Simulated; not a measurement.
## Gaps and decay in GaN/AlN stacks

How do the layer thicknesses change the gap of GaN/AlN? The crystals are GaN zinc blende(001) and AlN zinc blende(001), on a common net of side 3.164 Å (-1.7 % and +1.7 % against typed lattice constants near PBE's). Layer spacings come from each crystal relaxed along the normal on that net, and the joins take bond lengths estimated from both crystals. The stacks are then relaxed. The first steps treat the bulk crystals alone. LDA has lattice constants of its own, so the true strain differs.

Program: an electronic-structure code. Level of theory: LDA DFT, plane waves, PAW files, in the first sound run; inputs show where later runs differ. Results are calculated unless marked as measured.

### Step 1. The structure

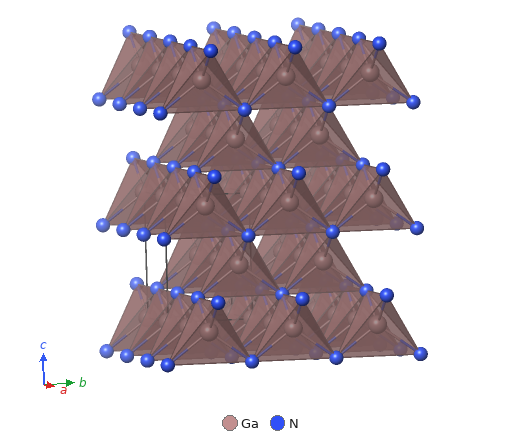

The starting structure, seen from a free direction (gallium pink, nitrogen blue). 3×2×2 cells are drawn. Some periodic images of atoms are drawn too.

### Step 2. Relaxing along the normal, strain -0.0166, crystal GaN zinc blende(001)

The crystal is held to the common net and relaxed along the normal.

input.yaml reads:

```yaml
crystal:
  lattice:
    - [3.164, 0.0, 0.0]
    - [0.0, 3.164, 0.0]
    - [0.0, 0.0, 4.6027998021]
  atoms:
    - { symbol: Ga, position: [0.0, 0.0, 0.0] }
    - { symbol: "N", position: [0.5, 0.0, 0.25] }
    - { symbol: Ga, position: [0.5, 0.5, 0.5] }
    - { symbol: "N", position: [0.0, 0.5, 0.75] }
kpoints:
  mp_grid: { grid: [8, 8, 6] }
scf:
  occupations: { method: fixed }
  max_iter: 120
hamiltonian:
  xc: lda
output: {}
relax:
  f_tol: 0.01
  max_steps: 40
  cell: { fix: [a, b, angles] }
```

Command:

```
$ dft run input.yaml --threads 4 --pin off --max-ram 10240MiB --backend cpu --events-out ev --progress --plain --runs-dir out
```

Numbers of over 12 decimals in the logs are rounded to 6 here.

The program printed:

```text
Engine: dft, x86_64-unknown-linux-gnu
Pseudopotentials: kind: paw
Pseudopotential: Ga, paw, valence charge 13, recommended cutoff 420 eV (normal), Ga.paw
Pseudopotential: N, paw, valence charge 5, recommended cutoff 420 eV (normal), N.paw
Functional definition: SPW92
  exchange = slater_x
  correlation = pw_c
Crystal: 4 atoms, lattice volume = 46.078 Å³
Basis set: ecut = 420 eV, 919 PW (Γ)
Bands: 22, of which v1, the nominal top of the filled ones, is band 18 counted from 1 (17 counted from 0)
Symmetry: 16 space group operations
Space group: I-4m2 (ITA 119), of the structure as read, at distance tolerance 3.6e-5 Å
k-points: 60 of 384 (time reversal used)
Non-local potential: Ga, projectors of the file, l = 0: 2, l = 1: 2, l = 2: 3, l = 3: 1
Non-local potential: N, projectors of the file, l = 0: 2, l = 1: 2, l = 2: 1
PAW form: soft (Blöchl's): semilocal exchange-correlation on the pseudo side does not see the compensation charge
PAW frozen core: Ga, regenerated for the run's functional, and the local potential with it (the file was generated under x = pbe(κ = 0.804, μ = 0.219515), c = pbe(β = 0.066725))
PAW frozen core: N, regenerated for the run's functional, and the local potential with it (the file was generated under x = pbe(κ = 0.804, μ = 0.219515), c = pbe(β = 0.066725))
PAW one-centre angular grid: Ga, 590 points (default); XC on 64 Gauss nodes
PAW one-centre angular grid: N, 110 points (default); XC on 64 Gauss nodes
Initial density: superposition of atomic densities (neutral atoms: chi_scale 0, normalization atom), corrected by the library's trained network
Initial wavefunctions: pseudopotential atomic-orbital guess
Functional: x = slater, c = lda
SCF iter   1: F=—  HF=-8164.133205 eV  |F-HF|=—  |Δ(HF+E_count)|=         —  Δρ=1.33e-2  dr2=7.88e-2  ethr=1.77e-3  ⟨swp⟩=4.4  Hψ=4586  notcnv=0  defer=83
preconditioner: auto → none  [insulator: Δε(μ)=1.532 eV  Ē_g=16.370 eV  n_scr=14 (ndim 8)  ℏωp=32.8 eV  f_vac=0.001  ε∞_Penn≈5.0]
SCF iter   2: F=—  HF=-8164.115095 eV  |F-HF|=—  |Δ(HF+E_count)|=   1.81e-2  Δρ=6.84e-3  dr2=1.56e-2  ethr=2.19e-4  ⟨swp⟩=2.2  Hψ=2396  notcnv=0  defer=120
SCF iter   3: F=—  HF=-8164.110424 eV  |F-HF|=—  |Δ(HF+E_count)|=   4.67e-3  Δρ=1.70e-3  dr2=5.40e-4  ethr=4.32e-5  ⟨swp⟩=2.0  Hψ=1850  notcnv=0  defer=120
SCF iter   4: F=—  HF=-8164.110213 eV  |F-HF|=—  |Δ(HF+E_count)|=   2.11e-4  Δρ=5.89e-4  dr2=4.99e-5  ethr=1.50e-6  ⟨swp⟩=2.8  Hψ=2473  notcnv=0  defer=118
SCF iter   5: F=—  HF=-8164.110183 eV  |F-HF|=—  |Δ(HF+E_count)|=   2.99e-5  Δρ=3.46e-5  dr2=2.43e-7  ethr=1.39e-7  ⟨swp⟩=2.1  Hψ=2339  notcnv=0
SCF iter   6: F=-8164.110183 eV  HF=-8164.110183 eV  |F-HF|=1.07e-8  |Δ(HF+E_count)|=   1.56e-8  Δρ=9.28e-6  dr2=1.81e-8  ethr=2.78e-10  ⟨swp⟩=4.0  Hψ=4768  notcnv=0
SCF 1 converged in 6 iterations: F = -8164.110183 eV  dr2 = 1.81e-8
  greatest PAW one-centre occupation: 0.996 electrons in one spin orbital (limit 2), on the Ga atom at site 2 (counted from 0), in its partial waves of l = 2
relax step   1: F+E_penalty+E_count = -8164.11018280 eV  Δ(F+E_penalty+E_count) = +0.000e0 eV  max|allowed force component| = 3.123e-17 eV/Å  Δτ_max = 0.0000 Å  P = -7.662 GPa  Ω = 46.078 Å³  fix = [a, b, alpha, beta, gamma]  reactions: a -6.322, b -6.322 GPa  (6 SCF iters, dr2 threshold 1.00e-7 eV, accepted)
Crystal: 4 atoms, lattice volume = 44.984 Å³
Basis set: ecut = 420 eV, 887 PW (Γ)
Initial density: handed on by an earlier stage of this run
Initial wavefunctions: those handed on with the density
iter 1 solved again at ethr=3.46e-5 eV; its pass at ethr=3.10e-3 eV (dr2=1.25e-2 eV) is discarded
SCF iter   1: F=—  HF=-8164.165729 eV  |F-HF|=—  |Δ(HF+E_count)|=         —  Δρ=5.15e-3  dr2=1.26e-2  ethr=3.46e-5  ⟨swp⟩=1.4  Hψ=6943  notcnv=0  defer=58
automatic band count: iteration 1 solves 21 bands in place of 22: the levels show a gap, and the empty bands left out lie too high to hold charge; the band table lists the bands solved (type scf.n_extra_bands for more)
preconditioner: auto → none  [insulator: Δε(μ)=1.873 eV  Ē_g=16.064 eV  n_scr=14 (ndim 8)  ℏωp=33.2 eV  f_vac=0.000  ε∞_Penn≈5.3]
SCF iter   2: F=—  HF=-8164.162816 eV  |F-HF|=—  |Δ(HF+E_count)|=   2.91e-3  Δρ=2.79e-3  dr2=2.78e-3  ethr=3.46e-5  ⟨swp⟩=2.2  Hψ=2390  notcnv=0  defer=60
SCF iter   3: F=—  HF=-8164.162055 eV  |F-HF|=—  |Δ(HF+E_count)|=   7.61e-4  Δρ=7.37e-4  dr2=1.45e-4  ethr=7.72e-6  ⟨swp⟩=2.0  Hψ=1784  notcnv=0  defer=60
SCF iter   4: F=—  HF=-8164.162042 eV  |F-HF|=—  |Δ(HF+E_count)|=   1.27e-5  Δρ=1.89e-4  dr2=8.70e-6  ethr=4.02e-7  ⟨swp⟩=2.5  Hψ=2503  notcnv=0  defer=8
SCF iter   5: F=-8164.162035 eV  HF=-8164.162035 eV  |F-HF|=3.83e-8  |Δ(HF+E_count)|=   7.03e-6  Δρ=4.31e-5  dr2=3.06e-7  ethr=1.11e-9  ⟨swp⟩=3.4  Hψ=6094  notcnv=0
SCF 2 converged in 5 iterations: F = -8164.162035 eV  dr2 = 3.06e-7
relax step   2: F+E_penalty+E_count = -8164.16203529 eV  Δ(F+E_penalty+E_count) = -5.185e-2 eV  max|allowed force component| = 1.006e-16 eV/Å  Δτ_max = 0.0000 Å  P = -3.230 GPa  Ω = 44.984 Å³  energy of the carried Pulay correction = +4.358e-3 eV  fix = [a, b, alpha, beta, gamma]  reactions: a -3.080, b -3.080 GPa  (5 SCF iters, dr2 threshold 4.00e-7 eV, accepted)
Crystal: 4 atoms, lattice volume = 44.417 Å³
Basis set: ecut = 420 eV, 855 PW (Γ)
iter 1 solved again at ethr=9.29e-6 eV; its pass at ethr=3.10e-3 eV (dr2=3.34e-3 eV) is discarded
SCF iter   1: F=—  HF=-8164.171469 eV  |F-HF|=—  |Δ(HF+E_count)|=         —  Δρ=2.75e-3  dr2=3.54e-3  ethr=9.29e-6  ⟨swp⟩=2.0  Hψ=6802  notcnv=0  defer=60
automatic band count: iteration 1 solves 21 bands in place of 22: the levels show a gap, and the empty bands left out lie too high to hold charge; the band table lists the bands solved (type scf.n_extra_bands for more)
preconditioner: auto → none  [insulator: Δε(μ)=1.928 eV  Ē_g=16.146 eV  n_scr=14 (ndim 8)  ℏωp=33.4 eV  f_vac=0.000  ε∞_Penn≈5.3]
SCF iter   2: F=—  HF=-8164.170648 eV  |F-HF|=—  |Δ(HF+E_count)|=   8.20e-4  Δρ=1.47e-3  dr2=7.53e-4  ethr=9.29e-6  ⟨swp⟩=2.4  Hψ=2440  notcnv=0  defer=60
SCF iter   3: F=—  HF=-8164.170441 eV  |F-HF|=—  |Δ(HF+E_count)|=   2.07e-4  Δρ=3.97e-4  dr2=3.99e-5  ethr=2.09e-6  ⟨swp⟩=2.0  Hψ=1785  notcnv=0  defer=60
SCF iter   4: F=—  HF=-8164.170440 eV  |F-HF|=—  |Δ(HF+E_count)|=   1.27e-6  Δρ=1.02e-4  dr2=2.46e-6  ethr=1.11e-7  ⟨swp⟩=2.5  Hψ=2503  notcnv=0
SCF iter   5: F=-8164.170438 eV  HF=-8164.170438 eV  |F-HF|=1.58e-8  |Δ(HF+E_count)|=   2.07e-6  Δρ=2.30e-5  dr2=8.78e-8  ethr=1.11e-9  ⟨swp⟩=5.0  Hψ=5766  notcnv=0
SCF 3 converged in 5 iterations: F = -8164.170438 eV  dr2 = 8.78e-8
relax step   3: F+E_penalty+E_count = -8164.17043793 eV  Δ(F+E_penalty+E_count) = -8.403e-3 eV  max|allowed force component| = 1.110e-16 eV/Å  Δτ_max = 0.0000 Å  P = -0.736 GPa  Ω = 44.417 Å³  energy of the carried Pulay correction = +6.658e-3 eV  fix = [a, b, alpha, beta, gamma]  reactions: a -1.150, b -1.150 GPa  (5 SCF iters, dr2 threshold 4.00e-7 eV, accepted)
[...]
relax step   4: F+E_penalty+E_count = -8164.17038243 eV  Δ(F+E_penalty+E_count) = +5.550e-5 eV  max|allowed force component| = 1.475e-16 eV/Å  Δτ_max = 0.0000 Å  P = -0.801 GPa  Ω = 44.432 Å³  energy of the carried Pulay correction = +6.598e-3 eV  fix = [a, b, alpha, beta, gamma]  reactions: a -1.201, b -1.201 GPa  (4 SCF iters, dr2 threshold 2.18e-8 eV, accepted)
[...]
relax step   5: F+E_penalty+E_count = -8164.16519255 eV  Δ(F+E_penalty+E_count) = +5.190e-3 eV  max|allowed force component| = 1.353e-16 eV/Å  Δτ_max = 0.0000 Å  P = -0.966 GPa  Ω = 44.432 Å³  fix = [a, b, alpha, beta, gamma]  reactions: a -1.312, b -1.312 GPa  stress off target by 2.73e-1 GPa on what of the cell is left free  SCF on the basis re-selected at this cell (its energy is not comparable with the rows above)  (5 SCF iters)
[...]
relax step   6: F+E_penalty+E_count = -8164.16540239 eV  Δ(F+E_penalty+E_count) = -2.098e-4 eV  max|allowed force component| = 8.500e-17 eV/Å  Δτ_max = 0.0000 Å  P = -0.775 GPa  Ω = 44.390 Å³  energy of the carried Pulay correction = +1.740e-4 eV  fix = [a, b, alpha, beta, gamma]  reactions: a -1.163, b -1.163 GPa  (4 SCF iters, dr2 threshold 1.86e-7 eV, accepted)
iter 1 solved again at ethr=2.51e-8 eV; its pass at ethr=3.10e-3 eV (dr2=9.02e-6 eV) is discarded
SCF iter   1: F=—  HF=-8164.165291 eV  |F-HF|=—  |Δ(HF+E_count)|=         —  Δρ=8.79e-6  dr2=1.43e-8  ethr=2.51e-8  ⟨swp⟩=3.1  Hψ=8409  notcnv=0  defer=117
preconditioner: auto → none  [insulator: Δε(μ)=1.902 eV  Ē_g=16.664 eV  n_scr=14 (ndim 8)  ℏωp=33.4 eV  f_vac=0.000  ε∞_Penn≈5.0]
SCF iter   2: F=—  HF=-8164.165291 eV  |F-HF|=—  |Δ(HF+E_count)|=   3.55e-7  Δρ=4.56e-6  dr2=4.80e-9  ethr=3.96e-11  ⟨swp⟩=2.0  Hψ=2398  notcnv=0  defer=40
SCF iter   3: F=—  HF=-8164.165291 eV  |F-HF|=—  |Δ(HF+E_count)|=   1.28e-9  Δρ=2.41e-6  dr2=7.06e-10  ethr=1.33e-11  ⟨swp⟩=2.0  Hψ=2296  notcnv=0  defer=40
SCF iter   4: F=—  HF=-8164.165291 eV  |F-HF|=—  |Δ(HF+E_count)|=  2.10e-10  Δρ=8.10e-7  dr2=2.09e-10  ethr=1.96e-12  ⟨swp⟩=2.0  Hψ=1689  notcnv=0  defer=40
SCF iter   5: F=-8164.165291 eV  HF=-8164.165291 eV  |F-HF|=9.09e-13  |Δ(HF+E_count)|=  3.18e-11  Δρ=1.20e-7  dr2=2.05e-12  ethr=1.00e-12  ⟨swp⟩=3.0  Hψ=5084  notcnv=0
SCF 7 converged in 5 iterations: F = -8164.165291 eV  dr2 = 2.05e-12
relax step   7: F+E_penalty+E_count = -8164.16529090 eV  Δ(F+E_penalty+E_count) = +1.115e-4 eV  max|allowed force component| = 8.847e-17 eV/Å  Δτ_max = 0.0000 Å  P = -0.778 GPa  Ω = 44.390 Å³  fix = [a, b, alpha, beta, gamma]  reactions: a -1.164, b -1.164 GPa  stress off target by 5.24e-3 GPa on what of the cell is left free  SCF on the basis re-selected at this cell (its energy is not comparable with the rows above)  (5 SCF iters)
basis re-selected at this cell: Δ(F+E_penalty+E_count) = +1.115e-4 eV, ΔP = -0.003 GPa vs the last step (what re-selecting the basis moved, of the pressure what is left beyond the Pulay correction that the steps carried, after the strain that the cell walked since its last selection, with what the two solves' SCF thresholds leave and, on support functions, any second-order correction that the steps lacked; it is no m [...]
SCF converged after 5 iterations
Free energy (F): -8164.165291 eV
Harris-Foulkes:  -8164.165291 eV  (|F-HF|=9.09e-13)
Internal energy: -8164.165291 eV  (E = F + TS)
E sigma→0 (E₀):  -8164.165291 eV
Fermi energy:    9.786024 eV
--- Per-component energies (eV) ---
  E_band       = -11.195388
  E_kinetic    = 495.595623
  E_local      = -3858.139942  (includes V_loc(G=0)·N_el)
  E_nonlocal   = 955.242031
  E_hartree    = 1773.400789
  E_xc         = -256.351172
  E_vxc        = -269.269340  (∫ρ·V_xc dr)
  E_paw        = -4069.930878  (= ΣΔE_a)
  E_vpaw       = -881.425346  (= ΣTr[D̂ρ^β])
  E_aug_tail   = 0.000023  (compensation charges beyond the density's cutoff)
  E_ewald      = -3207.598811
  E_core_change = 3.617048  (= ΣΔE_core)
  E_smearing   = -0.000000  (= −TS)
  E_closure    = -0.000000  (closes the sum)
  Σ components = -8164.165291   (vs F -8164.165291, Δ=0.00e0)
--- Forces (eV/Å), atoms counted from 1 ---
  atom   1  Ga    -0.00000000    -0.00000000     0.00000000
  atom   2  N      0.00000000     0.00000000     0.00000000
  atom   3  Ga    -0.00000000    -0.00000000    -0.00000000
  atom   4  N      0.00000000     0.00000000    -0.00000000
  max |Σ_I F_I| component: 5.55e-17 eV/Å
--- Stress (GPa, compression-positive) ---
       -1.164247       0.000000       0.000000
        0.000000      -1.164247       0.000000
        0.000000       0.000000      -0.005241
  P = ⅓ Tr σ = -0.7779 GPa (-7.779 kbar)
--- Relaxed structure (5 steps of the walk, 5 accepted, 2 SCFs on fresh bases) ---
  F+E_penalty+E_count = -8164.16529090 eV   max|allowed force component| = 8.847e-17 eV/Å   (the final SCF, on the basis selected at the relaxed cell)
  cell:  # Å, volume = 44.3897 Å³
    - [3.164, 0.0, 0]
    - [0.0, 3.164, 0]
    - [0, 0, 4.434134]
  atoms:
    - { symbol: Ga, position: [0, 0, 0] }
    - { symbol: N, position: [0.5, 0, 0.25] }
    - { symbol: Ga, position: [0.5, 0.5, 0.5] }
    - { symbol: N, position: [0, 0.5, 0.750000] }
```

Run time: 2.9 s. Hardware: 4 threads of AMD EPYC 9R45, shared host; peak memory 0.45 GiB; 10 s of CPU time.

Step by step:

| step | energy less that of the first step (eV) | largest force component (eV/Å) | pressure (GPa) | volume (Å³) |
| --- | --- | --- | --- | --- |
| 1 | 0.0000 | 0.0000 | -7.66 | 46.08 |
| 2 | -0.0519 | 0.0000 | -3.23 | 44.98 |
| 3 | -0.0603 | 0.0000 | -0.74 | 44.42 |
| 4 | -0.0602 | 0.0000 | -0.80 | 44.43 |
| 5* | -0.0550 | 0.0000 | -0.97 | 44.43 |
| 6 | -0.0552 | 0.0000 | -0.78 | 44.39 |
| 7* | -0.0551 | 0.0000 | -0.78 | 44.39 |

Relaxation steps marked * repeat the geometry before them on a plane-wave basis chosen anew for their cell, so energy and pressure can jump there.

The run keeps the 16 symmetry operations that it works with, so distortions that break them were not tested.

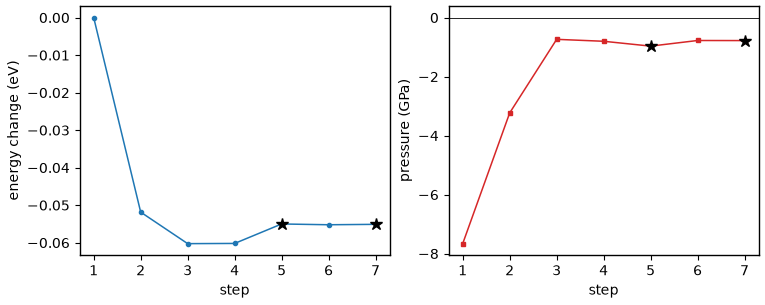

Energy and pressure along the relaxation. Stars mark steps on a basis chosen anew.

| conventional cell, symmetrised | before | after | change |
| --- | --- | --- | --- |
| a (Å) | 3.164 | 3.164 | +0.0 % |
| b (Å) | 3.164 | 3.164 | +0.0 % |
| c (Å) | 4.603 | 4.434 | -3.7 % |
| volume (Å³/atom) | 11.52 | 11.10 | -3.7 % |

The relaxed structure:

```cif
data_structure
_symmetry_space_group_name_H-M 'P 1'
_symmetry_Int_Tables_number 1
_cell_length_a 3.1640
_cell_length_b 3.1640
_cell_length_c 4.4341
_cell_angle_alpha 90.000
_cell_angle_beta 90.000
_cell_angle_gamma 90.000
_cell_volume 44.39
loop_
_atom_site_label
_atom_site_type_symbol
_atom_site_fract_x
_atom_site_fract_y
_atom_site_fract_z
_atom_site_occupancy
Ga1 Ga 0.00000 0.00000 0.00000 1
N2 N 0.50000 0.00000 0.25000 1
Ga3 Ga 0.50000 0.50000 0.50000 1
N4 N 0.00000 0.50000 0.75000 1
```

Numbers from this step:

```yaml
free_energy: -8164.1653 eV
fermi_energy: 9.786 eV
pressure: -0.7779 GPa
```

The cell shrank by 3.7 % in volume.

### Step 3. The bulk crystal and its band edges, strain -0.0166, crystal GaN zinc blende(001)

The band edges of this cell are searched, off the mesh as well.

input.yaml, as its differences from that of step 2:

```diff
@@ -4,3 +4,3 @@
     - [0.0, 3.164, 0.0]
-    - [0.0, 0.0, 4.6027998021]
+    - [0.0, 0.0, 4.434134451]
   atoms:
@@ -12,2 +12,3 @@
   mp_grid: { grid: [8, 8, 6] }
+  band_path: { path: [VBM, CBM], npoints: 24 }
 scf:
@@ -17,6 +18,7 @@
   xc: lda
-output: {}
-relax:
-  f_tol: 0.01
-  max_steps: 40
-  cell: { fix: [a, b, angles] }
+output:
+  eigenvalues: true
+checkpoint:
+  write: GaN.run
+  compress: false
+  write_wavefunctions: false
```

The program printed:

```text
[...]
Crystal: 4 atoms, lattice volume = 44.390 Å³
Basis set: ecut = 420 eV, 855 PW (Γ)
Bands: 22, of which v1, the nominal top of the filled ones, is band 18 counted from 1 (17 counted from 0)
Symmetry: 16 space group operations
[...]
k-points: 60 of 384 (time reversal used)
[...]
SCF iter   1: F=—  HF=-8164.186374 eV  |F-HF|=—  |Δ(HF+E_count)|=         —  Δρ=1.30e-2  dr2=7.09e-2  ethr=1.77e-3  ⟨swp⟩=4.5  Hψ=4617  notcnv=0  defer=92
[...]
SCF iter   6: F=-8164.165291 eV  HF=-8164.165291 eV  |F-HF|=5.73e-9  |Δ(HF+E_count)|=  5.80e-10  Δρ=8.07e-6  dr2=1.21e-8  ethr=2.78e-10  ⟨swp⟩=4.5  Hψ=4310  notcnv=0
SCF 1 converged in 6 iterations: F = -8164.165291 eV  dr2 = 1.21e-8
[...]
NSCF: frozen V_eff on 40 k-points
[...]
SCF converged after 6 iterations
Free energy (F): -8164.165291 eV
[...]
Internal energy: -8164.165291 eV  (E = F + TS)
E sigma→0 (E₀):  -8164.165291 eV
Fermi energy:    9.786055 eV
[...]
--- Band table (eV; the first three rows and the last of 60) ---
  k-point 0: bands = [... 14 lower, 6.8674, 9.7436, 9.7436, 9.7861, 11.6876, 12.9833, 16.3116, 20.0499]
  k-point 1: bands = [... 14 lower, 7.0296, 8.9689, 9.5038, 9.5038, 12.5265, 13.2566, 16.4236, 19.4244]
  k-point 2: bands = [... 14 lower, 7.4881, 7.6737, 8.9000, 8.9000, 13.7572, 13.9467, 16.6864, 18.1688]
  k-point 59: bands = [... 14 lower, 5.8774, 5.8774, 5.9106, 5.9106, 15.9841, 15.9841, 18.3038, 18.3038]
```

Wall time 1.3 s (4 threads); peak memory 0.43 GiB.

Numbers from this step:

* gap on the k-mesh: 1.902 eV
* gap on path: 1.902 eV, by band count; negative where bands overlap
* edge places on path: 0, 0 1/A along the path

Levels at VBM (eV): -6.30, -2.92, -2.92, -0.04, -0.04, 0.00, 1.90, 3.20, 6.53.

The searched edges give 1.90 eV, as on the mesh.

[end of part 1 of 5]

[Logs are printed without paths, hosts, clocks, repeated set-up lines and the standing remarks that a program may print on its own settings, such as how far it seeks lower states.]

[Hosts, paths, dates, database ids (printed as entryN), source tags and the programs' standing remarks are cut or masked in the printed files.]
